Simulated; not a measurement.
# C$_{2}$H$_{6}$AlNOSi: what the fields show

Input file:

```
crystal:
  periodic: [false, false, false]
  atoms:
    - { symbol: C, position_ang: [-0.2776, -2.4709, 0.677] }
    - { symbol: "N", position_ang: [-0.4535, -1.261, 1.1827] }
    - { symbol: Si, position_ang: [0.6661, 0.054, 0.8089] }
    - { symbol: C, position_ang: [0.7183, 0.4731, -1.0049] }
    - { symbol: Al, position_ang: [-0.3237, 1.9533, -0.211] }
    - { symbol: O, position_ang: [-1.2944, 3.5339, -0.2249] }
    - { symbol: H, position_ang: [0.5146, -2.6568, -0.0123] }
    - { symbol: H, position_ang: [-1.0075, -3.1822, 0.9017] }
    - { symbol: H, position_ang: [2.1034, -0.2272, 1.2004] }
    - { symbol: H, position_ang: [1.6329, 0.7333, -1.4076] }
    - { symbol: H, position_ang: [0.0141, -0.2347, -1.5801] }
    - { symbol: H, position_ang: [-2.2156, 3.23, -0.2959] }
basis:
  gaussian:
    orbitals: "6-31G*"
hamiltonian:
  xc: pbe0
  dispersion: d3bj
output:
  orbitals: {}
```

Command:

```sh
python c2h6alnosi.py
```

Computed with SCF PBE0, Gaussian basis.

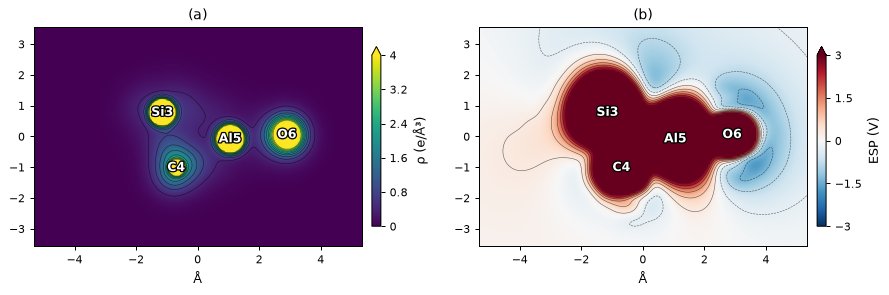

Figure 1. (a) electron density; (b) molecular electrostatic potential on the plane of atoms C4, Si3 and Al5.

### What do the fields say about this system?

The plane passes through Si, C, Al and O nuclei. Al–O (1.85 Å): ρ at the midpoint is about 0.66 e/Å³. C–Si (1.86 Å): ρ at the midpoint is about 0.95 e/Å³. C–Al (1.98 Å): ρ is about 0.67 e/Å³ halfway. Al–Si (2.37 Å): ρ is about 0.43 e/Å³ halfway. In this plane, outside the dense part of the molecule, the potential is most negative (−1.7 V) near O6.

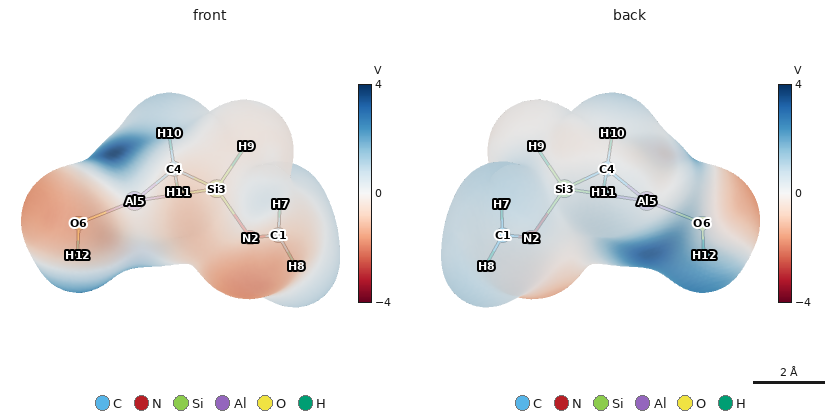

Figure 2. The electrostatic potential painted on the density surface at 0.002 e/bohr³, seen from the front and from behind; the colour scale runs from red (negative) to blue (positive).

### Where is the surface potential most negative and most positive?

The most negative region (about −1.8 V) lies over N2, the most positive (about +3.5 V) over Al5. N2 is a likely acceptor of a hydrogen bond.

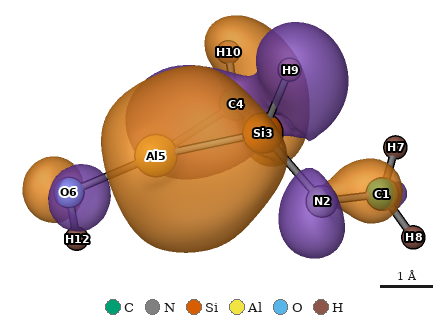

Figure 3. One frontier orbital at ±0.06 Å⁻³ᐟ² (orange and purple are the two phases), seen at a tilt.

### Which orbital is it: HOMO or LUMO?

The HOMO, at −5.42 eV. Its weight (Hirshfeld) is mainly on Si3 (about 35 %), Al5 (about 25 %) and C4 (about 20 %).

The run behind this (12 atoms in its input) took 5.6 s of wall time on one thread of Arm Neoverse V1. The host was shared with other jobs. The program was a development build.
